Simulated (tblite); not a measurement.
## Run report: C$_{6}$H$_{5}$F$_{3}$SSe, geometry relaxation

C$_{6}$H$_{5}$F$_{3}$SSe, computed with GFN2-xTB geometry optimisation, gas phase (tblite 0.8.0).

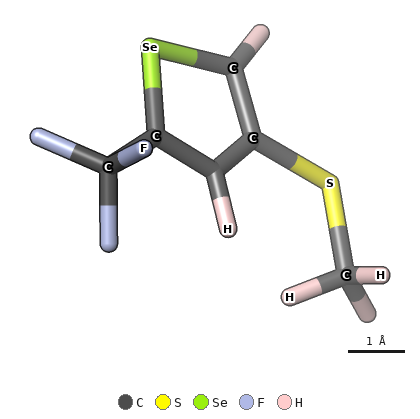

*The structure as given in the input (stick view, seen at a tilt).*

Bond lengths as drawn: C–C 1.34 to 1.51 Å, C–F 1.37 to 1.38 Å, C–H 1.09 to 1.13 Å, C–S 1.81 to 1.82 Å and C–Se 1.78 to 1.96 Å.

**Input**
```
{"job": {"xc": "GFN2-xTB", "basis": "xTB", "kind": "relax"}, "charge": 0, "multiplicity": 1}
C      2.686100    -1.240400    -0.264200
S      2.487400     0.519300     0.112100
C      0.726300     0.964000     0.200400
C      0.396000     2.280100     0.472800
Se    -1.562100     2.202000     0.445900
C     -1.572800     0.463900     0.050900
C     -2.768700    -0.429600    -0.165700
F     -2.401100    -1.490000    -0.967300
F     -3.060100    -0.965200     1.072200
F     -3.765200     0.342000    -0.702000
C     -0.258800     0.084100    -0.013400
H      1.815000    -1.519400    -0.920300
H      3.589400    -1.440100    -0.840300
H      2.624200    -1.882600     0.633700
H      1.099900     3.114600     0.677800
H     -0.043000    -0.993800    -0.235700
```

The first line tells a small driver script what to run in tblite; the rest is the geometry in Å.

Command:
```bash
OMP_NUM_THREADS=1 python <driver script> task.json out
```

**What the program printed**
```
step      E/eV     max force
  0    -978.24530    5.045
  1    -978.79714    1.540
  2    -979.02617    1.282
  3    -979.21969    0.710
  4    -979.24982    0.458
  5    -979.27538    0.363
  6    -979.29063    0.507
  7    -979.30909    0.371
  8    -979.31614    0.189
  9    -979.32057    0.184
 10    -979.32533    0.204
 11    -979.33040    0.227
 12    -979.33423    0.183
 13    -979.33763    0.162
 14    -979.34201    0.236
 15    -979.34744    0.269
 16    -979.35255    0.192
 17    -979.35629    0.137
 18    -979.35910    0.156
 19    -979.36243    0.157
 20    -979.36661    0.164
 21    -979.37008    0.137
 22    -979.37225    0.122
 23    -979.37367    0.120
 24    -979.37485    0.108
 25    -979.37652    0.125
 26    -979.37867    0.137
 27    -979.38120    0.131
 28    -979.38397    0.146
 29    -979.38674    0.137
 30    -979.38910    0.138
 31    -979.39085    0.131
 32    -979.39206    0.080
 33    -979.39300    0.093
 34    -979.39386    0.084
 35    -979.39462    0.074
 36    -979.39524    0.062
 37    -979.39582    0.079
 38    -979.39655    0.080
 39    -979.39782    0.075
 40    -979.39883    0.091
 41    -979.39971    0.076
 42    -979.40046    0.064
 43    -979.40130    0.061
 44    -979.40203    0.072
 45    -979.40241    0.068
 46    -979.40268    0.043
 47    -979.40287    0.036
 48    -979.40287    0.036
 49    -979.40297    0.033
 50    -979.40344    0.039
 51    -979.40360    0.040
 52    -979.40405    0.056
 53    -979.40436    0.059
 54    -979.40477    0.057
 55    -979.40513    0.050
 56    -979.40543    0.035
 57    -979.40560    0.032
 58    -979.40574    0.028
 59    -979.40590    0.034
 60    -979.40610    0.032
 61    -979.40627    0.024
 62    -979.40640    0.028
 63    -979.40652    0.042
 64    -979.40668    0.051
 65    -979.40690    0.046
 66    -979.40710    0.030
 67    -979.40723    0.031
 68    -979.40733    0.028
 69    -979.40743    0.031
 70    -979.40753    0.030
 71    -979.40761    0.023
 72    -979.40766    0.020
 73    -979.40772    0.017
 74    -979.40779    0.020
 75    -979.40786    0.024
 76    -979.40793    0.022
 77    -979.40800    0.025
 78    -979.40806    0.027
 79    -979.40814    0.026
 80    -979.40822    0.027
 81    -979.40831    0.030
 82    -979.40841    0.030
 83    -979.40852    0.024
 84    -979.40861    0.023
 85    -979.40866    0.018
 86    -979.40870    0.018
 87    -979.40874    0.018
 88    -979.40882    0.022
 89    -979.40894    0.034
 90    -979.40910    0.041
 91    -979.40928    0.039
 92    -979.40946    0.032
 93    -979.40967    0.045
 94    -979.40995    0.055
 95    -979.41023    0.049
 96    -979.41045    0.037
 97    -979.41052    0.038
 98    -979.41065    0.030
 99    -979.41071    0.020
100    -979.41081    0.016
101    -979.41086    0.020
102    -979.41098    0.029
103    -979.41112    0.034
104    -979.41133    0.031
105    -979.41153    0.028
106    -979.41167    0.041
107    -979.41165    0.073
108    -979.41193    0.031
109    -979.41207    0.024
110    -979.41230    0.028
111    -979.41247    0.023
112    -979.41268    0.026
113    -979.41284    0.022
114    -979.41290    0.013
115    -979.41292    0.027
116    -979.41296    0.014
117    -979.41299    0.010
118    -979.41300    0.013
119    -979.41302    0.013
120    -979.41304    0.009
121    -979.41307    0.010
122    -979.41310    0.013
123    -979.41312    0.012
124    -979.41315    0.010
125    -979.41317    0.010
126    -979.41319    0.009
127    -979.41320    0.008
128    -979.41321    0.007
129    -979.41322    0.007
130    -979.41323    0.007
131    -979.41325    0.008
132    -979.41327    0.010
133    -979.41329    0.011
134    -979.41332    0.012
135    -979.41335    0.014
136    -979.41339    0.013
137    -979.41341    0.013
138    -979.41343    0.012
139    -979.41345    0.010
140    -979.41346    0.011
141    -979.41347    0.007
142    -979.41348    0.007
143    -979.41349    0.006
144    -979.41350    0.009
145    -979.41351    0.008
146    -979.41351    0.004
```

**Trajectory as extended XYZ (Å, eV, eV/Å), 12 frames, from step=0 to step=146**
```
16
Properties=species:S:1:pos:R:3:forces:R:3 step=0 energy=-978.24530
C     2.6861   -1.2404   -0.2642   -1.6960  -1.0000  -0.5500
S     2.4874    0.5193    0.1121    0.0130   0.5920   0.1870
C     0.7263    0.9640    0.2004    3.1770   2.0780   0.4530
C     0.3960    2.2801    0.4728   -1.1190  -0.9580  -0.1310
Se   -1.5621    2.2020    0.4459    0.3320   3.0520   0.6140
C    -1.5728    0.4639    0.0509    0.8930  -0.6570  -0.4480
C    -2.7687   -0.4296   -0.1657    1.6560   0.5880   0.4600
F    -2.4011   -1.4900   -0.9673   -1.1320   1.1260   0.6380
F    -3.0601   -0.9652    1.0722   -0.7880   0.2820  -1.4050
F    -3.7652    0.3420   -0.7020    0.4710  -1.6520   0.6880
C    -0.2588    0.0841   -0.0134   -1.5690  -4.6990  -0.9540
H     1.8150   -1.5194   -0.9203    0.8310   0.1410   0.4560
H     3.5894   -1.4401   -0.8403   -0.0400   0.4000   0.3410
H     2.6242   -1.8826    0.6337    0.2320   0.5190  -0.3320
H     1.0999    3.1146    0.6778   -1.1220  -0.8200  -0.2080
H    -0.0430   -0.9938   -0.2357   -0.1390   1.0090   0.1900
16
Properties=species:S:1:pos:R:3:forces:R:3 step=13 energy=-979.33763
C     2.6212   -1.2180   -0.2816   -0.0280   0.0340  -0.0070
S     2.5249    0.5588    0.1094    0.0750   0.0780  -0.0080
C     0.8021    0.8995    0.1943    0.0590  -0.0220  -0.0080
C     0.3409    2.1632    0.4564    0.0120  -0.0820  -0.0150
Se   -1.5099    2.2712    0.4356    0.0460   0.0180   0.0050
C    -1.4692    0.4644    0.0463   -0.0700  -0.0930  -0.0090
C    -2.6834   -0.3612   -0.1284   -0.0610  -0.0810  -0.0140
F    -2.4500   -1.3963   -0.9542   -0.1230  -0.0430  -0.0200
F    -3.1187   -0.9021    1.0277   -0.0290  -0.0020   0.0060
F    -3.7227    0.3184   -0.6341    0.0370   0.0640   0.0150
C    -0.2139   -0.0607   -0.0268   -0.0150   0.0730   0.0210
H     1.8255   -1.5055   -0.9594    0.0650   0.0470  -0.0550
H     3.5800   -1.3482   -0.7768   -0.0120  -0.0500   0.1080
H     2.5755   -1.7985    0.6370    0.0190   0.0180  -0.0570
H     0.9475    3.0295    0.6561   -0.0110  -0.1020  -0.0320
H    -0.0574   -1.1056   -0.2443    0.0350   0.1420   0.0700
16
Properties=species:S:1:pos:R:3:forces:R:3 step=26 energy=-979.37867
C     2.6534   -1.1738   -0.2931   -0.0190  -0.0280  -0.0190
S     2.5489    0.6019    0.0837    0.0510  -0.0810  -0.0050
C     0.8141    0.8674    0.1870    0.0090  -0.0150   0.0020
C     0.3386    2.1246    0.4362   -0.0100   0.0000  -0.0020
Se   -1.5033    2.2159    0.4163   -0.1280  -0.0470  -0.0170
C    -1.4583    0.3929    0.0528   -0.0100   0.0570   0.0410
C    -2.7233   -0.3660   -0.1160    0.0420   0.0730   0.0100
F    -2.6032   -1.3935   -0.9730   -0.0280   0.0410   0.0990
F    -3.1907   -0.8811    1.0391    0.0660  -0.0650  -0.0550
F    -3.7075    0.4242   -0.5813    0.0330  -0.0040  -0.0230
C    -0.1925   -0.1116   -0.0083   -0.0290   0.0170  -0.0050
H     1.9421   -1.4210   -1.0738    0.0430  -0.0070  -0.0440
H     3.6609   -1.3557   -0.6571   -0.0110   0.0340   0.0970
H     2.4641   -1.7499    0.6094    0.0170  -0.0050  -0.0500
H     0.9472    2.9885    0.6242    0.0100   0.0230  -0.0190
H     0.0019   -1.1538   -0.1890   -0.0350   0.0070  -0.0090
16
Properties=species:S:1:pos:R:3:forces:R:3 step=39 energy=-979.39782
C     2.6781   -1.1821   -0.3098   -0.0190  -0.0040  -0.0090
S     2.5430    0.5832    0.0929   -0.0290   0.0510   0.0470
C     0.8066    0.8640    0.1807   -0.0160   0.0210  -0.0010
C     0.3291    2.1259    0.4104   -0.0320   0.0080  -0.0160
Se   -1.5196    2.2114    0.4099    0.0510   0.0470   0.0040
C    -1.4667    0.3896    0.0785    0.0000  -0.0590  -0.0220
C    -2.7352   -0.3582   -0.0896   -0.0410   0.0010   0.0160
F    -2.6483   -1.3676   -0.9694    0.0430   0.0230   0.0050
F    -3.1951   -0.9039    1.0532    0.0520  -0.0190   0.0290
F    -3.7130    0.4579   -0.5222   -0.0350   0.0060  -0.0220
C    -0.2026   -0.1166    0.0056    0.0250  -0.0030  -0.0140
H     2.1212   -1.4044   -1.2142   -0.0070   0.0080  -0.0190
H     3.7373   -1.3451   -0.4823    0.0060  -0.0440   0.0080
H     2.3407   -1.7903    0.5243   -0.0170   0.0200   0.0020
H     0.9288    3.0043    0.5673    0.0080  -0.0590  -0.0020
H    -0.0118   -1.1591   -0.1783    0.0140   0.0030  -0.0060
16
Properties=species:S:1:pos:R:3:forces:R:3 step=53 energy=-979.40436
C     2.6682   -1.1808   -0.3098   -0.0100   0.0330  -0.0040
S     2.5432    0.5783    0.1263   -0.0200   0.0250   0.0170
C     0.8074    0.8667    0.1734   -0.0180  -0.0040   0.0020
C     0.3318    2.1303    0.3935   -0.0030   0.0010   0.0010
Se   -1.5146    2.2214    0.3930    0.0120   0.0280  -0.0080
C    -1.4671    0.3975    0.0652    0.0160  -0.0190  -0.0040
C    -2.7310   -0.3626   -0.0807   -0.0060   0.0040   0.0110
F    -2.6432   -1.3639   -0.9704    0.0020   0.0220   0.0040
F    -3.1506   -0.9263    1.0694    0.0360  -0.0140   0.0070
F    -3.7333    0.4387   -0.4827    0.0000  -0.0060  -0.0130
C    -0.2031   -0.1108   -0.0045   -0.0140  -0.0070  -0.0090
H     2.1694   -1.3657   -1.2561   -0.0100  -0.0040   0.0040
H     3.7336   -1.3650   -0.4138   -0.0250  -0.0510   0.0170
H     2.2567   -1.7939    0.4870    0.0170   0.0020  -0.0230
H     0.9424    2.9988    0.5551   -0.0050   0.0080   0.0020
H    -0.0175   -1.1538   -0.1879    0.0280  -0.0170  -0.0050
16
Properties=species:S:1:pos:R:3:forces:R:3 step=66 energy=-979.40710
C     2.6456   -1.1782   -0.3046   -0.0070  -0.0090  -0.0120
S     2.5490    0.5778    0.1502   -0.0180   0.0060   0.0100
C     0.8138    0.8751    0.1766   -0.0010   0.0150  -0.0100
C     0.3335    2.1382    0.3893   -0.0050   0.0080   0.0010
Se   -1.5138    2.2260    0.3672    0.0260  -0.0070  -0.0030
C    -1.4571    0.4006    0.0433   -0.0010  -0.0010   0.0290
C    -2.7163   -0.3695   -0.0811   -0.0060  -0.0030  -0.0140
F    -2.6394   -1.3614   -0.9815    0.0070  -0.0150  -0.0130
F    -3.0990   -0.9483    1.0745    0.0190  -0.0080   0.0010
F    -3.7363    0.4222   -0.4540   -0.0100   0.0130   0.0040
C    -0.1922   -0.1055   -0.0121    0.0120   0.0080   0.0010
H     2.1465   -1.3403   -1.2546   -0.0160  -0.0060  -0.0150
H     3.7032   -1.3999   -0.4074    0.0090   0.0150   0.0240
H     2.2154   -1.7908    0.4820    0.0020  -0.0060   0.0000
H     0.9361    3.0107    0.5604    0.0070  -0.0120  -0.0080
H     0.0034   -1.1479   -0.1911   -0.0160   0.0030   0.0050
16
Properties=species:S:1:pos:R:3:forces:R:3 step=79 energy=-979.40814
C     2.6333   -1.1805   -0.3027    0.0070   0.0030  -0.0050
S     2.5442    0.5736    0.1646    0.0170  -0.0190  -0.0020
C     0.8130    0.8799    0.1759    0.0070  -0.0020  -0.0040
C     0.3358    2.1452    0.3797    0.0090  -0.0010   0.0060
Se   -1.5101    2.2350    0.3583   -0.0140   0.0110  -0.0030
C    -1.4572    0.4085    0.0454   -0.0010  -0.0050   0.0000
C    -2.7089   -0.3726   -0.0811   -0.0020  -0.0030   0.0050
F    -2.6252   -1.3488   -0.9993   -0.0170   0.0110  -0.0050
F    -3.0680   -0.9786    1.0684   -0.0050  -0.0060  -0.0070
F    -3.7434    0.4113   -0.4286    0.0030  -0.0070   0.0030
C    -0.1932   -0.0995   -0.0090   -0.0040  -0.0020   0.0060
H     2.1431   -1.3338   -1.2595    0.0020   0.0030   0.0040
H     3.6923   -1.4017   -0.3933   -0.0020  -0.0100   0.0080
H     2.1927   -1.7986    0.4745    0.0110   0.0120  -0.0080
H     0.9457    3.0127    0.5468   -0.0060   0.0220  -0.0030
H    -0.0018   -1.1431   -0.1830   -0.0050  -0.0040   0.0050
16
Properties=species:S:1:pos:R:3:forces:R:3 step=92 energy=-979.40946
C     2.6307   -1.1833   -0.3007   -0.0010  -0.0080  -0.0040
S     2.5461    0.5677    0.1788   -0.0090   0.0090   0.0110
C     0.8144    0.8842    0.1827    0.0000  -0.0010  -0.0220
C     0.3363    2.1540    0.3573    0.0000  -0.0080   0.0220
Se   -1.5120    2.2431    0.3326    0.0280  -0.0030  -0.0120
C    -1.4578    0.4110    0.0531    0.0100   0.0010  -0.0080
C    -2.7050   -0.3760   -0.0810   -0.0020   0.0090   0.0030
F    -2.6417   -1.3006   -1.0538   -0.0010   0.0230  -0.0060
F    -3.0259   -1.0499    1.0409   -0.0180   0.0090   0.0020
F    -3.7517    0.4187   -0.3593   -0.0230  -0.0170   0.0150
C    -0.1936   -0.0965    0.0135    0.0120  -0.0140  -0.0030
H     2.1607   -1.3242   -1.2689   -0.0180   0.0000  -0.0060
H     3.6878   -1.4198   -0.3697    0.0150   0.0240   0.0060
H     2.1687   -1.8036    0.4610   -0.0070   0.0010   0.0100
H     0.9420    3.0278    0.5105   -0.0070  -0.0080  -0.0080
H    -0.0066   -1.1437   -0.1400    0.0200  -0.0190  -0.0010
16
Properties=species:S:1:pos:R:3:forces:R:3 step=106 energy=-979.41167
C     2.6366   -1.1789   -0.2869    0.0060  -0.0020   0.0070
S     2.5451    0.5628    0.2247   -0.0120  -0.0190   0.0020
C     0.8142    0.8768    0.1883   -0.0070  -0.0050  -0.0190
C     0.3388    2.1536    0.3080    0.0060  -0.0090   0.0160
Se   -1.5066    2.2464    0.2610   -0.0050  -0.0160   0.0020
C    -1.4576    0.4026    0.0570   -0.0130  -0.0080  -0.0220
C    -2.7138   -0.3733   -0.0799   -0.0160  -0.0120   0.0050
F    -2.7265   -1.1695   -1.1648    0.0120   0.0320   0.0210
F    -2.9570   -1.1848    0.9672    0.0290   0.0230  -0.0120
F    -3.7783    0.4412   -0.1834    0.0400  -0.0070   0.0010
C    -0.1932   -0.1094    0.0471   -0.0160   0.0000  -0.0120
H     2.1867   -1.2999   -1.2681    0.0020   0.0030   0.0180
H     3.6955   -1.4133   -0.3331    0.0020   0.0020  -0.0120
H     2.1555   -1.8117    0.4530    0.0120   0.0000   0.0000
H     0.9506    3.0273    0.4307   -0.0150   0.0170  -0.0010
H     0.0022   -1.1611   -0.0636   -0.0240   0.0020   0.0050
16
Properties=species:S:1:pos:R:3:forces:R:3 step=119 energy=-979.41302
C     2.6459   -1.1809   -0.2753    0.0000  -0.0020   0.0010
S     2.5404    0.5548    0.2530   -0.0030  -0.0020  -0.0070
C     0.8111    0.8721    0.1839   -0.0010   0.0030   0.0030
C     0.3372    2.1505    0.2950    0.0010   0.0020   0.0040
Se   -1.5076    2.2472    0.2388    0.0020   0.0020  -0.0050
C    -1.4598    0.4044    0.0411   -0.0030   0.0000   0.0030
C    -2.7173   -0.3688   -0.0811   -0.0070  -0.0050  -0.0040
F    -2.7636   -1.1295   -1.1897   -0.0040   0.0070   0.0050
F    -2.9230   -1.2121    0.9477    0.0030   0.0030  -0.0060
F    -3.7832    0.4483   -0.1255    0.0050  -0.0120  -0.0030
C    -0.1978   -0.1123    0.0409    0.0000   0.0020   0.0000
H     2.1828   -1.2965   -1.2505   -0.0020  -0.0040   0.0030
H     3.7068   -1.4012   -0.3408    0.0000   0.0020  -0.0060
H     2.1840   -1.8280    0.4643    0.0000   0.0040   0.0040
H     0.9454    3.0272    0.4147    0.0060  -0.0010   0.0040
H    -0.0091   -1.1663   -0.0595    0.0030   0.0010   0.0040
16
Properties=species:S:1:pos:R:3:forces:R:3 step=132 energy=-979.41327
C     2.6461   -1.1818   -0.2717    0.0000  -0.0040   0.0010
S     2.5396    0.5546    0.2535    0.0030   0.0010  -0.0010
C     0.8105    0.8724    0.1852   -0.0030  -0.0010   0.0050
C     0.3378    2.1515    0.2917    0.0020   0.0020  -0.0060
Se   -1.5064    2.2506    0.2238   -0.0030   0.0010   0.0050
C    -1.4609    0.4065    0.0360   -0.0010  -0.0030   0.0090
C    -2.7180   -0.3686   -0.0843    0.0030   0.0010   0.0020
F    -2.7778   -1.1076   -1.2068    0.0000   0.0050  -0.0030
F    -2.9056   -1.2328    0.9302    0.0050  -0.0010   0.0000
F    -3.7873    0.4444   -0.0978    0.0010   0.0020  -0.0070
C    -0.1992   -0.1111    0.0445   -0.0020  -0.0060  -0.0020
H     2.1728   -1.3030   -1.2412   -0.0050   0.0000   0.0010
H     3.7071   -1.3980   -0.3490    0.0030   0.0020  -0.0040
H     2.1957   -1.8286    0.4751   -0.0050   0.0000   0.0050
H     0.9486    3.0263    0.4122   -0.0010   0.0090  -0.0020
H    -0.0106   -1.1660   -0.0446    0.0020  -0.0070  -0.0040
16
Properties=species:S:1:pos:R:3:forces:R:3 step=146 energy=-979.41351
C     2.6404   -1.1839   -0.2667    0.0000   0.0000   0.0020
S     2.5414    0.5567    0.2473   -0.0030  -0.0010  -0.0020
C     0.8120    0.8751    0.1864    0.0020   0.0000  -0.0020
C     0.3382    2.1543    0.2883    0.0010   0.0000  -0.0020
Se   -1.5065    2.2506    0.2240    0.0010  -0.0010   0.0020
C    -1.4587    0.4061    0.0416    0.0010   0.0000   0.0000
C    -2.7140   -0.3696   -0.0872   -0.0010   0.0010   0.0000
F    -2.7780   -1.0843   -1.2256    0.0000  -0.0010   0.0000
F    -2.8932   -1.2557    0.9092   -0.0010  -0.0020   0.0000
F    -3.7854    0.4407   -0.0795   -0.0030   0.0000   0.0000
C    -0.1966   -0.1104    0.0497    0.0020   0.0020  -0.0010
H     2.1483   -1.3127   -1.2259    0.0010   0.0010   0.0020
H     3.7000   -1.3994   -0.3635    0.0000   0.0010   0.0000
H     2.2048   -1.8250    0.4938   -0.0010   0.0010   0.0000
H     0.9466    3.0317    0.4023    0.0020  -0.0020   0.0020
H    -0.0069   -1.1654   -0.0373   -0.0020   0.0020   0.0000
```

**Summary**

```json
{"quantity": "outcome", "value": "converged"}
{"quantity": "total energy", "value": "−979.4135 eV"}
{"quantity": "hardware", "value": "1 CPU thread, shared host"}
{"quantity": "wall time", "value": "1.5 s"}
{"quantity": "peak memory", "value": "1.3 GiB"}
```

Hardware: one thread of AMD EPYC 7B13. The machine was shared with other jobs.
